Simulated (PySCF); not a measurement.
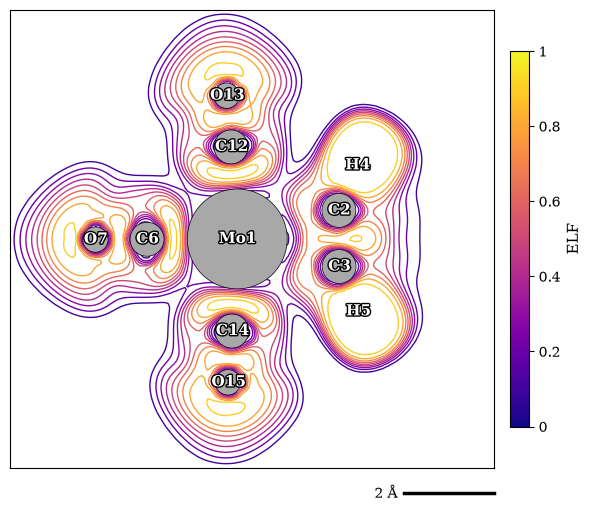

Figure. C7H2MoO5 (SMILES [O+]#[C-]->[Mo]1(<-[C-]#[O+])(<-[C-]#[O+])(<-[C-]#[O+])(<-[C-]#[O+])<-[CH]#[CH]->1). ELF on the plane of atoms Mo1, C2 and C3. Grey discs cover the atomic cores.

Geometry: PBE0-D3(BJ)/def2-SVP; core potentials replace the inner electrons of Mo.

The calculation used CAM-B3LYP/def2-SVPD, SCF density, gas phase, scalar-relativistic core potentials on the heavy atoms (PySCF).

```yaml
atoms:
  - { symbol: Mo, position_ang: [-0.0012, -0.0057, -0.2780] }
  - { symbol: C, position_ang: [0.0266, 0.6181, 1.9801] }
  - { symbol: C, position_ang: [-0.0479, -0.6252, 1.9810] }
  - { symbol: H, position_ang: [0.0865, 1.6152, 2.3922] }
  - { symbol: H, position_ang: [-0.1150, -1.6206, 2.3960] }
  - { symbol: C, position_ang: [-0.0073, -0.0055, -2.2801] }
  - { symbol: O, position_ang: [-0.0119, -0.0075, -3.4273] }
  - { symbol: C, position_ang: [2.0465, -0.1166, -0.2295] }
  - { symbol: O, position_ang: [3.1874, -0.1750, -0.2144] }
  - { symbol: C, position_ang: [-2.0486, 0.1066, -0.2340] }
  - { symbol: O, position_ang: [-3.1895, 0.1683, -0.2247] }
  - { symbol: C, position_ang: [0.1177, 2.0337, -0.4095] }
  - { symbol: O, position_ang: [0.1833, 3.1702, -0.5043] }
  - { symbol: C, position_ang: [-0.1043, -2.0473, -0.4066] }
  - { symbol: O, position_ang: [-0.1550, -3.1848, -0.4969] }
```

Q: Interpret the plot.

A:
- The plane passes through Mo, C, H and O nuclei.
- C–O (1.14 Å): the ELF peaks at about 0.90 between the atoms: a multiple bond.
- C–C (1.25 Å): the ELF peaks at about 0.85 between the atoms; a short, multiple covalent bond.
- C–Mo (2.00 Å): the ELF peaks at about 0.90 in the valence shell of C, 0.6 Å from its nucleus, and is about 0.20 at the midpoint.
- C–H (1.08 Å): the ELF climbs to about 1 towards the hydrogen, as it does in any bond to H: an ordinary covalent bond to hydrogen.
- C–Mo (2.05 Å): the ELF peaks at about 0.95 in the valence shell of C, 0.6 Å from its nucleus, and is about 0.15 at the midpoint.
- The ELF also peaks beside O15, O7 and O13, away from the bonds: lone-pair regions.

The TDDFT CAM-B3LYP/def2-SVPD run behind this (15 atoms in its input) took 20 min of wall time on one thread of AMD EPYC, with a peak memory of 2 GiB. The host was shared with other jobs, which can slow a run.
